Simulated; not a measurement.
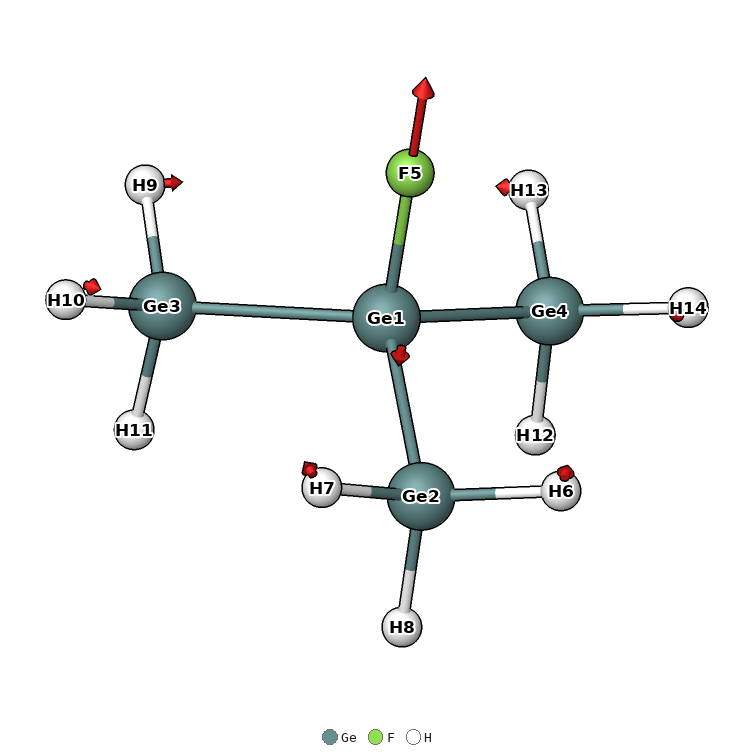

The arrows show one normal mode. Harmonic vibrations computed with RKS PBE0-D4/def2-TZVP at a stationary point of the same level.

**Describe the motion.**

Mostly Ge–F stretching.

**At what wavenumber does it lie?**

655 cm⁻¹; it is mode 18 of 36 counted from the lowest.

Time and hardware: the PBE0-D4/def2-TZVP vibrational analysis behind this (14 atoms in its input) took 4 min on one NVIDIA H100 GPU, with 4 threads of AMD EPYC 7R13. The host and GPU were shared, and the program was a development build.
